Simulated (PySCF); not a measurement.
The calculation's input:

```
{"job": {"kind": "nmr", "xc": "PBE0", "basis": "pcSseg-1"}, "charge": 0, "multiplicity": 1}
C     -1.244970    -0.162432     0.251909
C     -0.049676     0.348320    -0.475020
C      1.280083    -0.063993     0.053725
S     -0.190164     1.305636    -1.778891
H     -1.217988     0.161933     1.292839
H     -1.246400    -1.253125     0.251058
H     -2.161106     0.195613    -0.209849
H      2.083334     0.358497    -0.543852
H      1.391524     0.265625     1.087480
H      1.364246    -1.151420     0.048072
```

Command:

```sh
OMP_NUM_THREADS=1 python probes_run.py task.json out
```

Geometry: GFN2-xTB.

These are results of PBE0/pcSseg-1, SCF density, gas phase, non-relativistic (PySCF 2.14.0), not measurements.

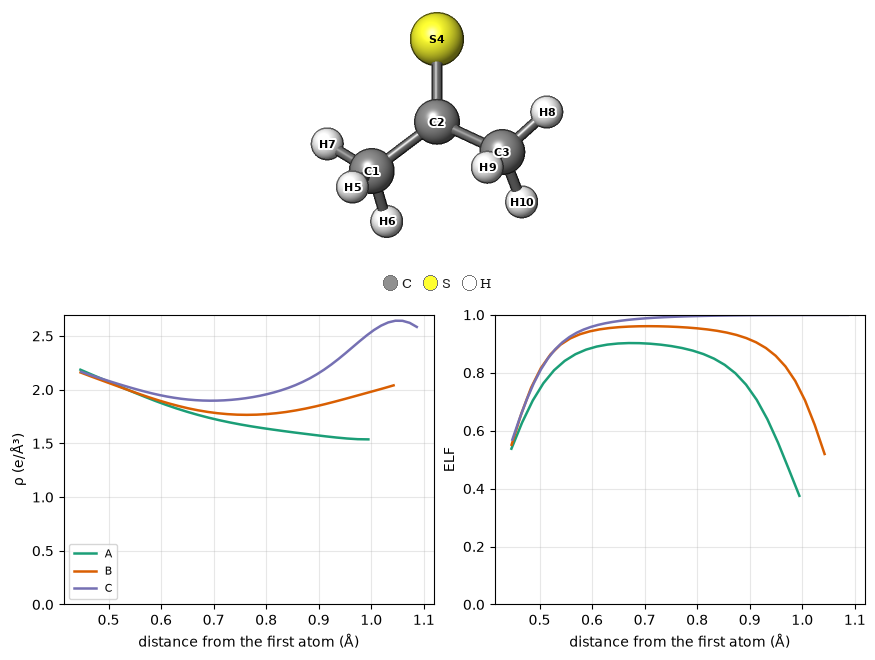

C$_{3}$H$_{6}$S (SMILES CC(C)=S). Electron density and electron localisation function along straight lines between neighbouring atoms. The curves leave out the atomic cores. The structure is drawn too.

Which curve belongs to which contact (C–C, C–H and C–S)? The first atom named is at distance zero.

Curve A: C–S (1.62 Å): the density is about 1.6 e/Å³ at the midpoint; the ELF peaks at about 0.90 between the atoms; localised, covalent bonding. Curve B: C–C (1.49 Å): ρ is about 1.8 e/Å³ halfway; the ELF peaks at about 0.95 between the atoms; a covalent bond. Curve C: C–H (1.09 Å): ρ at the midpoint is about 2 e/Å³; the ELF climbs to about 1 towards the hydrogen, as it does in any bond to H (an ordinary covalent bond to hydrogen).

Time and hardware: the PBE0/pcSseg-1 NMR shielding run behind this (10 atoms in its input) took 8.9 s on one thread of AMD EPYC 7R13, with a peak memory of 0.5 GiB. The host was shared with other jobs.
